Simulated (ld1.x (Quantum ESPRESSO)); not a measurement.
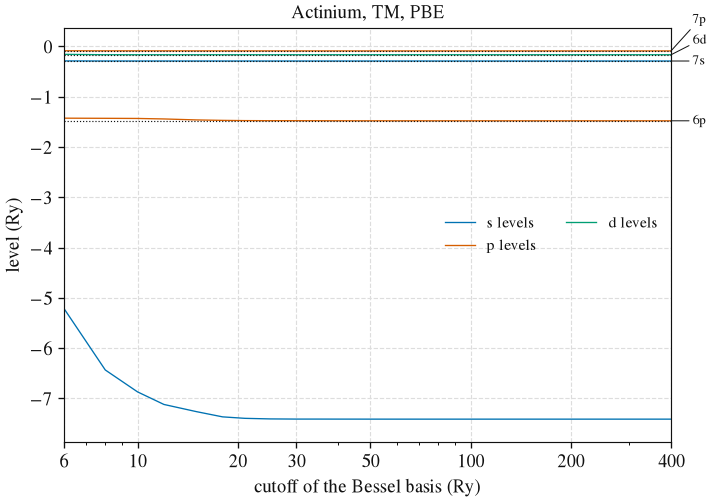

The pseudo-atom Hamiltonian at the reference potential is diagonalised in spherical Bessel functions (20 bohr box) up to the cutoff. Curves: the lowest levels of each channel that holds a bound state. Dotted lines: the all-electron valence levels.

- Ghost states: ghost state below the valence levels: s at -100.8 eV. A ghost is a state of the pseudo-atom that lies below a valence level of its channel, or is bound in a channel without one, and matches no all-electron valence level; bound levels above the valence ones can be real empty states. In Ry: s -7.41.
- Onset of the ghost: the lowest s curve lies clearly below the lowest valence level of its channel already at the lowest cutoff, 6 Ry, and ends at -7.41 Ry.
- All-electron valence levels: 7s: -0.29 Ry; 6p: -1.48 Ry; 7p: -0.09 Ry; 6d: -0.17 Ry.

**Pseudopotential generation for Ac (part 1 of 2)**

- system: actinium (Ac, Z = 89), core [Xe] 4f14 5d10 6s2, reference valence 6p6 6d1 7s2 7p0, valence charge 9.
- method: TM potential, PBE, scalar-relativistic, made with ld1.x (Quantum ESPRESSO) 7.5

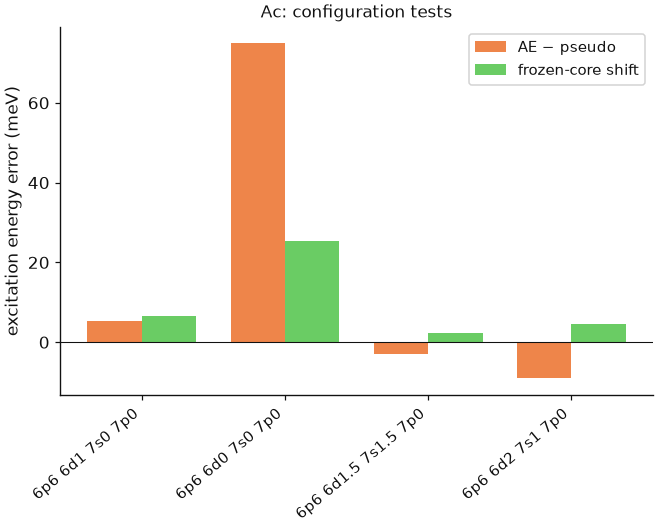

Errors, all-electron minus pseudo, of the energies of valence configurations relative to the unpolarised reference 6p6 6d1 7s2 7p0. The frozen-core shift is the all-electron excitation energy with the core held at its reference shape less the relaxed one. Not all tests gave a result: 3 of 7 tests not solved.

- Worst configuration: 6p6 6d0 7s0 7p0 (charge +3): the error is +75 meV on an all-electron energy of +34.59 eV relative to the reference, or 0.22 %.
- Errors in meV: 6p6 6d1 7s0 7p0: +5.3; 6p6 6d0 7s0 7p0: +75; 6p6 6d1.5 7s1.5 7p0: -3.1; 6p6 6d2 7s1 7p0: -9.1.
- Configurations within 10 meV and within 50 meV: 3 and 3 of 4. The potential isn't sound: its ghost test gives ghost state below the valence levels: s at -100.8 eV.

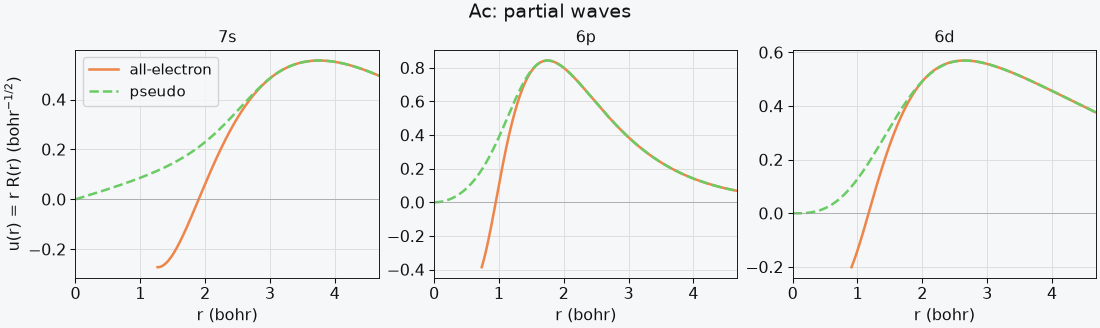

Pseudo-waves (dashed) against the all-electron radial functions (solid). The innermost oscillations of some all-electron curves aren't drawn. Reference configuration 6p6 6d1 7s2 7p0.

- Matching radii: 7s at 3.25 bohr; 6p at 2.00 bohr; 6d at 3.05 bohr. The curves merge smoothly, so the plot gives these only roughly.
- Nodes of the pseudo-waves: 7s has no node; 6p has no node; 6d has no node.
- Cutoffs needed: 35 Ry (loose) and 50 Ry (tight), as the cutoffs, on a coarse ladder, from which the occupation-weighted sum of valence levels, in a spherical-Bessel basis at the reference potential, stays within 10 and 1 mRy of its value at 400 Ry.

These pictures come from the run below.

Input file:
```
 &input
   title='Ac', zed=89., rel=1, dft='PBE', iswitch=3,
   config='[Rn] 5f-2 6d1 7s2 7p0',
   nld=4, rlderiv=3.90, eminld=-3.0, emaxld=5.0, deld=0.02
 /
 &inputp
   pseudotype=2, tm=.true., lloc=-2, rcloc=1.50,
   nlcc=.false.,
   file_pseudopw='Ac.UPF', file_wfcaegen='ae.wfc', file_wfcncgen='nc.wfc', file_beta='beta', file_chi='chi'
 /
4
7S  1  0   2.00   0.00  3.25  3.25  0.0
6P  2  1   6.00   0.00  2.00  2.00  0.0
6D  3  2   1.00   0.00  3.05  3.05  0.0
5F  4  3  -2.00   0.05  3.60  3.60  0.0
 &test
   configts(1)='6p6 6d1 7s2 7p0'
 /
```

Input of the test run:
```
 &input
   title='Ac', zed=89., rel=1, dft='PBE', iswitch=2,
   config='[Rn] 5f-2 6d1 7s2 7p0'
 /
 &test
   file_pseudo='Ac.UPF', nconf=8,
   configts(1)='6p6 6d1 7s2 7p0',
   configts(2)='6p6 6d1 7s1 7p0',
   configts(3)='6p6 6d1 7s0 7p0',
   configts(4)='6p6 6d0 7s0 7p0',
   configts(5)='6p6 6d1.5 7s1.5 7p0',
   configts(6)='6p6 6d1 7s1 7p1',
   configts(7)='6p6 6d0 7s2 7p0',
   configts(8)='6p6 6d2 7s1 7p0'
 /
```

Command:
```bash
ld1.x < Ac.in > Ac.out
```

Output:
```
     Program LD1 v.7.5
     --------------------------- All-electron run ----------------------------

     Ac
     scalar relativistic calculation

     atomic number is 89.00
     dft =PBE   lsd =0 sic =0 latt =0  beta=0.20 tr2=1.0E-14
     Exchange-correlation= PBE
                           (   1   4   3   4   0   0   0)
     mesh =1289 r(mesh) = 100.62127 a.u. xmin = -7.00 dx = 0.01250
     1 Ry =  13.60569312 eV, c = 137.03599908

     n l     nl                  e(Ry)          e(Ha)          e(eV)
     1 0     1S 1( 2.00)     -7873.5173     -3936.7586   -107124.6601
     2 0     2S 1( 2.00)     -1453.4931      -726.7466    -19775.7817
     2 1     2P 1( 6.00)     -1219.9261      -609.9631    -16597.9405
     3 0     3S 1( 2.00)      -362.4540      -181.2270     -4931.4373
     3 1     3P 1( 6.00)      -297.0770      -148.5385     -4041.9378
     4 0     4S 1( 2.00)       -90.0625       -45.0313     -1225.3629
     4 1     4P 1( 6.00)       -68.6904       -34.3452      -934.5801
     3 2     3D 1(10.00)      -237.6221      -118.8111     -3233.0140
     5 0     5S 1( 2.00)       -19.3143        -9.6571      -262.7838
     5 1     5P 1( 6.00)       -12.8720        -6.4360      -175.1327
     4 2     4D 1(10.00)       -46.2487       -23.1244      -629.2460
     6 0     6S 1( 2.00)        -2.9832        -1.4916       -40.5879
     5 2     5D 1(10.00)        -5.8894        -2.9447       -80.1288
     4 3     4F 1(14.00)       -22.1056       -11.0528      -300.7615
     6 1     6P 1( 6.00)        -1.4789        -0.7394       -20.1211
     6 2     6D 1( 1.00)        -0.1655        -0.0828        -2.2521
     7 0     7S 1( 2.00)        -0.2899        -0.1450        -3.9448
     7 1     7P 1( 0.00)        -0.0870        -0.0435        -1.1843

     final scf error:  8.0E-15 reached in  30 iterations

     Etot =  -51407.762214 Ry,  -25703.881107 Ha, -699438.236826 eV

     Ekin =   59735.427838 Ry,   29867.713919 Ha,  812741.899737 eV
     Encl = -129524.662602 Ry,  -64762.331301 Ha,-1762272.811219 eV
     Eh   =   19271.067127 Ry,    9635.533563 Ha,  262196.225477 eV
     Exc  =    -889.594577 Ry,    -444.797289 Ha,  -12103.550820 eV

     normalization and overlap integrals

     s(1S/1S) =  1.000000  <r> =   0.0143  <r2> =    0.0003  r(max) =   0.0086
     s(2S/2S) =  1.000000  <r> =   0.0602  <r2> =    0.0043  r(max) =   0.0510
     s(2P/2P) =  1.000000  <r> =   0.0556  <r2> =    0.0038  r(max) =   0.0428
     s(3S/3S) =  1.000000  <r> =   0.1552  <r2> =    0.0276  r(max) =   0.1439
     s(3P/3P) =  1.000000  <r> =   0.1588  <r2> =    0.0293  r(max) =   0.1457
     s(4S/4S) =  1.000000  <r> =   0.3376  <r2> =    0.1286  r(max) =   0.3203
     s(4P/4P) =  1.000000  <r> =   0.3625  <r2> =    0.1492  r(max) =   0.3409
     s(3D/3D) =  1.000000  <r> =   0.1442  <r2> =    0.0243  r(max) =   0.1193
     s(5S/5S) =  1.000000  <r> =   0.7140  <r2> =    0.5696  r(max) =   0.6780
     s(5P/5P) =  1.000000  <r> =   0.8047  <r2> =    0.7266  r(max) =   0.7493
     s(4D/4D) =  1.000000  <r> =   0.3773  <r2> =    0.1639  r(max) =   0.3452
     s(6S/6S) =  1.000000  <r> =   1.5994  <r2> =    2.8576  r(max) =   1.4533
     s(5D/5D) =  1.000000  <r> =   0.9607  <r2> =    1.0495  r(max) =   0.8597
     s(4F/4F) =  1.000000  <r> =   0.3787  <r2> =    0.1688  r(max) =   0.3009
     s(6P/6P) =  1.000000  <r> =   1.9756  <r2> =    4.3956  r(max) =   1.7531
     s(6D/6D) =  1.000000  <r> =   3.5567  <r2> =   15.1206  r(max) =   2.6482
     s(7S/7S) =  1.000000  <r> =   4.3386  <r2> =   21.2421  r(max) =   3.7579
     s(7P/7P) =  1.000000  <r> =   6.3304  <r2> =   45.8454  r(max) =   5.2011

     ------------------------ End of All-electron run ------------------------

     --------------------- Generating NC pseudopotential ---------------------

      Generating local potential from pseudized AE potential:
      Matching radius rcloc =   1.5000
      Enforcing V''(0)=0 (lloc=-2)

      Local pseudo, rcloc= 1.509 Estimated cut-off energy=    13.87 Ry

      Wfc   7S  rcut= 3.275  Using Troullier-Martins method

      Wfc   6P  rcut= 1.986  Using Troullier-Martins method

      Wfc   6D  rcut= 3.038  Using Troullier-Martins method

      Wfc   5F  rcut= 3.620  Using Troullier-Martins method

     ------------------- End of pseudopotential generation -------------------

     --------------------------- All-electron run ----------------------------

     Ac
     scalar relativistic calculation

     atomic number is 89.00
     dft =PBE   lsd =0 sic =0 latt =0  beta=0.20 tr2=1.0E-14
     Exchange-correlation= PBE
                           (   1   4   3   4   0   0   0)
     mesh =1289 r(mesh) = 100.62127 a.u. xmin = -7.00 dx = 0.01250
     1 Ry =  13.60569312 eV, c = 137.03599908

     n l     nl                  e(Ry)          e(Ha)          e(eV)
     1 0     1S 1( 2.00)     -7873.5173     -3936.7586   -107124.6601
     2 0     2S 1( 2.00)     -1453.4931      -726.7466    -19775.7817
     2 1     2P 1( 6.00)     -1219.9261      -609.9631    -16597.9405
     3 0     3S 1( 2.00)      -362.4540      -181.2270     -4931.4373
     3 1     3P 1( 6.00)      -297.0770      -148.5385     -4041.9378
     4 0     4S 1( 2.00)       -90.0625       -45.0313     -1225.3629
     4 1     4P 1( 6.00)       -68.6904       -34.3452      -934.5801
     3 2     3D 1(10.00)      -237.6221      -118.8111     -3233.0140
     5 0     5S 1( 2.00)       -19.3143        -9.6571      -262.7838
     5 1     5P 1( 6.00)       -12.8720        -6.4360      -175.1327
     4 2     4D 1(10.00)       -46.2487       -23.1244      -629.2460
     6 0     6S 1( 2.00)        -2.9832        -1.4916       -40.5879
     5 2     5D 1(10.00)        -5.8894        -2.9447       -80.1288
     4 3     4F 1(14.00)       -22.1056       -11.0528      -300.7615
     6 1     6P 1( 6.00)        -1.4789        -0.7394       -20.1211
     6 2     6D 1( 1.00)        -0.1655        -0.0828        -2.2521
     7 0     7S 1( 2.00)        -0.2899        -0.1450        -3.9448
     7 1     7P 1( 0.00)        -0.0870        -0.0435        -1.1843

     final scf error:  8.0E-15 reached in  30 iterations

     Etot =  -51407.762214 Ry,  -25703.881107 Ha, -699438.236826 eV

     Ekin =   59735.427838 Ry,   29867.713919 Ha,  812741.899737 eV
     Encl = -129524.662602 Ry,  -64762.331301 Ha,-1762272.811219 eV
     Eh   =   19271.067127 Ry,    9635.533563 Ha,  262196.225477 eV
     Exc  =    -889.594577 Ry,    -444.797289 Ha,  -12103.550820 eV

     normalization and overlap integrals

     s(1S/1S) =  1.000000  <r> =   0.0143  <r2> =    0.0003  r(max) =   0.0086
     s(2S/2S) =  1.000000  <r> =   0.0602  <r2> =    0.0043  r(max) =   0.0510
     s(2P/2P) =  1.000000  <r> =   0.0556  <r2> =    0.0038  r(max) =   0.0428
     s(3S/3S) =  1.000000  <r> =   0.1552  <r2> =    0.0276  r(max) =   0.1439
     s(3P/3P) =  1.000000  <r> =   0.1588  <r2> =    0.0293  r(max) =   0.1457
     s(4S/4S) =  1.000000  <r> =   0.3376  <r2> =    0.1286  r(max) =   0.3203
     s(4P/4P) =  1.000000  <r> =   0.3625  <r2> =    0.1492  r(max) =   0.3409
     s(3D/3D) =  1.000000  <r> =   0.1442  <r2> =    0.0243  r(max) =   0.1193
     s(5S/5S) =  1.000000  <r> =   0.7140  <r2> =    0.5696  r(max) =   0.6780
     s(5P/5P) =  1.000000  <r> =   0.8047  <r2> =    0.7266  r(max) =   0.7493
     s(4D/4D) =  1.000000  <r> =   0.3773  <r2> =    0.1639  r(max) =   0.3452
     s(6S/6S) =  1.000000  <r> =   1.5994  <r2> =    2.8576  r(max) =   1.4533
     s(5D/5D) =  1.000000  <r> =   0.9607  <r2> =    1.0495  r(max) =   0.8597
     s(4F/4F) =  1.000000  <r> =   0.3787  <r2> =    0.1688  r(max) =   0.3009
     s(6P/6P) =  1.000000  <r> =   1.9756  <r2> =    4.3956  r(max) =   1.7531
     s(6D/6D) =  1.000000  <r> =   3.5567  <r2> =   15.1206  r(max) =   2.6482
     s(7S/7S) =  1.000000  <r> =   4.3386  <r2> =   21.2421  r(max) =   3.7579
     s(7P/7P) =  1.000000  <r> =   6.3304  <r2> =   45.8454  r(max) =   5.2011

     ------------------------ End of All-electron run ------------------------

     Computing logarithmic derivative in   3.87728

       Warning: n=3, l=1 expected 1 nodes, found 0
       Setting wfc to zero for this iteration
       (This warning will only be printed once per wavefunction)

     Computing logarithmic derivative in   3.87728
     Computing the partial wave expansion
     R is outside the sphere for l=    0 j= 0.00
     R is outside the sphere for l=    1 j= 0.00
     R is outside the sphere for l=    2 j= 0.00
     R is outside the sphere for l=    3 j= 0.00

     ---------------------- Testing the pseudopotential ----------------------

     Ac
     scalar relativistic calculation

     atomic number is 89.00   valence charge is  9.00
     dft =PBE   lsd =0 sic =0 latt =0  beta=0.20 tr2=1.0E-14
     mesh =1289 r(mesh) = 100.62127 xmin = -7.00 dx = 0.01250

     n l     nl             e AE (Ry)        e PS (Ry)    De AE-PS (Ry)
     2 1     6P   1( 6.00)       -1.47887       -1.47888        0.00001
     3 2     6D   1( 1.00)       -0.16552       -0.16552       -0.00000
     1 0     7S   1( 2.00)       -0.28994       -0.28994        0.00000
     3 1     7P   1( 0.00)       -0.08705       -0.08705        0.00000

     eps = 3.1E-15  iter = 15

     Etot =  -51407.762214 Ry,  -25703.881107 Ha, -699438.236826 eV
     Etotps =   -36.118366 Ry,     -18.059183 Ha,    -491.415402 eV

     Ekin =      10.332311 Ry,       5.166155 Ha,     140.578247 eV
     Encl =     -76.904240 Ry,     -38.452120 Ha,   -1046.335495 eV
     Ehrt =      28.098493 Ry,      14.049247 Ha,     382.299476 eV
     Ecxc =      -5.438396 Ry,      -2.719198 Ha,     -73.993153 eV
     Epseu=       7.793467 Ry,       3.896734 Ha,     106.035523 eV

     ---------------------- End of pseudopotential test ----------------------
```

Output of the test run (extracts):
```
     ---------------------- Testing the pseudopotential ----------------------

     Ac
     scalar relativistic calculation

     atomic number is 89.00   valence charge is  9.00
     dft =PBE   lsd =0 sic =0 latt =0  beta=0.20 tr2=1.0E-14
     mesh =1289 r(mesh) = 100.62127 xmin = -7.00 dx = 0.01250

     n l     nl             e AE (Ry)        e PS (Ry)    De AE-PS (Ry)
     2 1     6P   1( 6.00)       -1.47887       -1.47888        0.00001
     3 2     6D   1( 1.00)       -0.16552       -0.16552       -0.00000
     1 0     7S   1( 2.00)       -0.28994       -0.28994        0.00000
     3 1     7P   1( 0.00)       -0.08705       -0.08705        0.00000

     eps = 2.0E-15  iter = 17

     Etot =  -51407.762214 Ry,  -25703.881107 Ha, -699438.236826 eV
     Etotps =   -36.118366 Ry,     -18.059183 Ha,    -491.415402 eV

     Ekin =      10.332311 Ry,       5.166155 Ha,     140.578247 eV
     Encl =     -76.904240 Ry,     -38.452120 Ha,   -1046.335495 eV
     Ehrt =      28.098493 Ry,      14.049247 Ha,     382.299476 eV
     Ecxc =      -5.438396 Ry,      -2.719198 Ha,     -73.993153 eV
     Epseu=       7.793467 Ry,       3.896734 Ha,     106.035523 eV

     ---------------------- End of pseudopotential test ----------------------

     ---------------------- Testing the pseudopotential ----------------------

     Ac
     scalar relativistic calculation

     atomic number is 89.00   valence charge is  9.00
     dft =PBE   lsd =0 sic =0 latt =0  beta=0.20 tr2=1.0E-14
     mesh =1289 r(mesh) = 100.62127 xmin = -7.00 dx = 0.01250

     n l     nl             e AE (Ry)        e PS (Ry)    De AE-PS (Ry)
     2 1     6P   1( 6.00)       -1.90167       -2.37923        0.47756  !
     3 2     6D   1( 1.00)       -0.54736       -0.97818        0.43083  !
     1 0     7S   1( 1.00)       -0.63738       -0.65483        0.01746  !
     3 1     7P   1( 0.00)       -0.37786       -0.11336       -0.26451  !

     eps = 7.4E-15  iter = 23

     Etot =  -51407.302175 Ry,  -25703.651087 Ha, -699431.977668 eV
     Etotps =   -35.486701 Ry,     -17.743351 Ha,    -482.821165 eV
     dEtot_ae =       0.460040 Ry
     dEtot_ps =       0.631665 Ry,   Delta E=      -0.171625 Ry

     Ekin =       9.859693 Ry,       4.929846 Ha,     134.147952 eV
     Encl =     -68.848840 Ry,     -34.424420 Ha,    -936.736189 eV
     Ehrt =      20.996173 Ry,      10.498086 Ha,     285.667482 eV
     Ecxc =      -4.856826 Ry,      -2.428413 Ha,     -66.080491 eV
     Epseu=       7.363100 Ry,       3.681550 Ha,     100.180081 eV

     ---------------------- End of pseudopotential test ----------------------

     ---------------------- Testing the pseudopotential ----------------------

     Ac
     scalar relativistic calculation

     atomic number is 89.00   valence charge is  9.00
     dft =PBE   lsd =0 sic =0 latt =0  beta=0.20 tr2=1.0E-14
     mesh =1289 r(mesh) = 100.62127 xmin = -7.00 dx = 0.01250

     n l     nl             e AE (Ry)        e PS (Ry)    De AE-PS (Ry)
     2 1     6P   1( 6.00)       -2.38775       -2.37923       -0.00852  !
     3 2     6D   1( 1.00)       -0.98186       -0.97818       -0.00367
     1 0     7S   1( 0.00)       -1.02311       -1.14539        0.12228  !
     3 1     7P   1( 0.00)       -0.70823       -0.71476        0.00653  !

     eps = 5.6E-16  iter = 10

     Etot =  -51406.475331 Ry,  -25703.237666 Ha, -699420.727891 eV
     Etotps =   -34.831869 Ry,     -17.415935 Ha,    -473.911724 eV
     dEtot_ae =       1.286883 Ry
     dEtot_ps =       1.286497 Ry,   Delta E=       0.000386 Ry

     Ekin =      10.514524 Ry,       5.257262 Ha,     143.057392 eV
     Encl =     -68.848840 Ry,     -34.424420 Ha,    -936.736184 eV
     Ehrt =      20.996173 Ry,      10.498086 Ha,     285.667481 eV
     Ecxc =      -4.856826 Ry,      -2.428413 Ha,     -66.080490 eV
     Epseu=       7.363100 Ry,       3.681550 Ha,     100.180078 eV

     ---------------------- End of pseudopotential test ----------------------

     ---------------------- Testing the pseudopotential ----------------------

     Ac
     scalar relativistic calculation

     atomic number is 89.00   valence charge is  9.00
     dft =PBE   lsd =0 sic =0 latt =0  beta=0.20 tr2=1.0E-14
     mesh =1289 r(mesh) = 100.62127 xmin = -7.00 dx = 0.01250

     n l     nl             e AE (Ry)        e PS (Ry)    De AE-PS (Ry)
     2 1     6P   1( 6.00)       -3.03126       -3.02103       -0.01023  !
     3 2     6D   1( 0.00)       -1.53791       -1.53135       -0.00656  !
     1 0     7S   1( 0.00)       -1.49917       -1.49917        0.00000
     3 1     7P   1( 0.00)       -1.10854       -1.12196        0.01342  !

     eps = 3.0E-15  iter = 11

     Etot =  -51405.219910 Ry,  -25702.609955 Ha, -699403.647020 eV
     Etotps =   -33.581567 Ry,     -16.790783 Ha,    -456.900490 eV
     dEtot_ae =       2.542304 Ry
     dEtot_ps =       2.536799 Ry,   Delta E=       0.005505 Ry

     Ekin =       9.511361 Ry,       4.755681 Ha,     129.408665 eV
     Encl =     -62.786931 Ry,     -31.393466 Ha,    -854.259716 eV
     Ehrt =      16.718500 Ry,       8.359250 Ha,     227.466775 eV
     Ecxc =      -4.337859 Ry,      -2.168930 Ha,     -59.019584 eV
     Epseu=       7.313363 Ry,       3.656681 Ha,      99.503370 eV

     ---------------------- End of pseudopotential test ----------------------
```

(Continued in part 2.) Outcome of the run: generated, with a ghost state; ld1.x warns of wrong node counts.

Run time: the calculation behind this took 5.2 s of wall time on one thread (processor not recorded).
